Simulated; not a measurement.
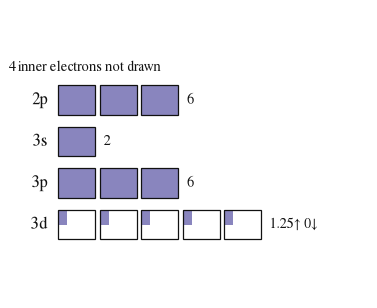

Figure 1. The outer shells as the input fills them: a box for each of the 2l + 1 orbitals, shaded by the share of the shell that is filled, up spin in the upper half and down spin in the lower, with the electron count at the right.

# Atomic calculation for V (charge +3.75)

System: V with charge +3.75 in the configuration [Ar] 3d1.25 (3d: 1.25 up, 0 down).
Method: non-relativistic Kohn-Sham, LDA (Slater exchange, Perdew-Wang correlation), spin-polarised, spherical densities, point nucleus (the in-house radial solver).

## Input
```
Z 23
configuration [Ar] 3d1.25 3d0
relativity non-relativistic
functional lda,pw
spin polarised
nucleus point
```

Energies in input and log are in hartree, lengths in bohr.

Hardware: 1 CPU thread, shared host.

## Output
```
1s      1   1.0000        -197.07070733
2s      1   1.0000         -23.71376920
2p      1   3.0000         -20.32744382
3s      1   1.0000          -4.31454081
3p      1   3.0000          -3.37812465
3d      1   1.2500          -1.89498858
1s      2   1.0000        -197.07072191
2s      2   1.0000         -23.68994821
2p      2   3.0000         -20.30907969
3s      2   1.0000          -4.25998985
3p      2   3.0000          -3.32474712
3d      2   0.0000          -1.84342396
Etot -938.5759410567883
Ekin 937.3818108313324
Encl -2191.9599079592917
Eh 357.505870080946
Exc -41.503714009774995
err 4.2587304212884655e-10
it 15
```

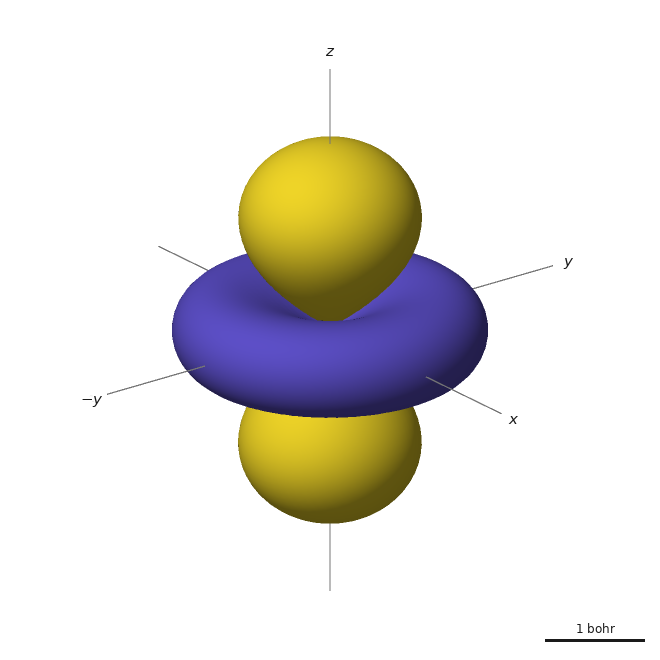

Figure 2. The 3d(z²) orbital of down spin. The surface of constant |ψ| that holds about 85 % of the electron is drawn, yellow where ψ is positive and blue where it is negative. The radial function comes from the spherical calculation and is multiplied by a real spherical harmonic; the overall sign is chosen so that the largest lobe of P(r) is positive. It has two nodal cones about z and no radial node. The maximum of P² lies at 0.821 bohr, ⟨r⟩ = 1.10 bohr, 90 % of the charge lies within 1.80 bohr, and the eigenvalue is −50.2 eV (the orbital is empty).

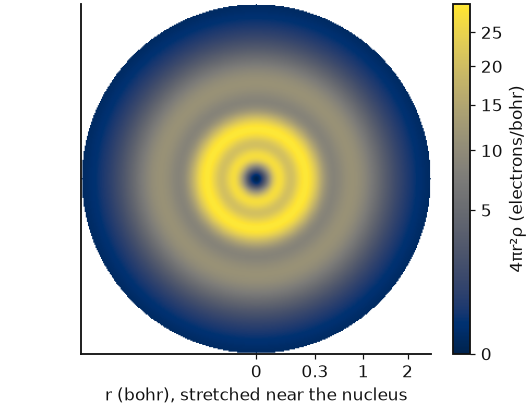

Figure 3. The radial density 4πr²ρ as a disc about the nucleus, with the radius drawn as r to the power 0.5. There are 3 maxima, at r = 0.0467, 0.215 and 0.806 bohr, parted by minima at 0.104 and 0.536 bohr, inside which lie 2.1 and 10.5 electrons.

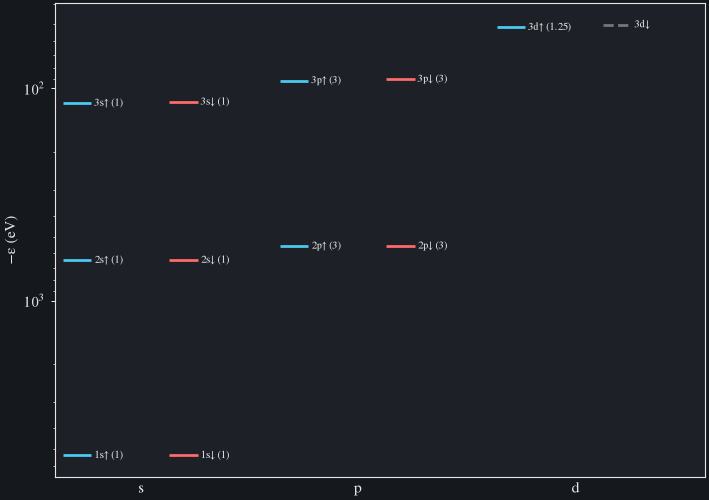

Figure 4. The occupied levels and a few empty ones, on a logarithmic scale of binding energy, are drawn (occupations in brackets, up spins at the left of each column and down spins at the right, empty levels dashed). The highest occupied level is 3d up at −51.6 eV. The highest 7 occupied levels, from the top down, are 3d up (−51.6 eV), 3p down (−90.5 eV), 3p up (−91.9 eV), 3s down (−115.9 eV), 3s up (−117.4 eV), 2p down (−552.6 eV), 2p up (−553.1 eV). The lowest empty level drawn is 3d down at −50.2 eV. The largest exchange splitting (down less up) among the shells drawn in both spins is that of 3s, 1.48 eV.

## Key numbers

| quantity | value |
| --- | --- |
| outcome | converged |
| total energy | −938.575941 hartree |
| kinetic energy | 937.381811 hartree |
| electron–nucleus energy | −2191.9599 hartree |
| Hartree energy | 357.505870 hartree |
| exchange–correlation energy | −41.503714 hartree |
| radius at density 0.001 e/bohr³ | 2.59 bohr |
| SCF iterations | 15 |

The run behind this took 0.15 s on one thread (processor not recorded).
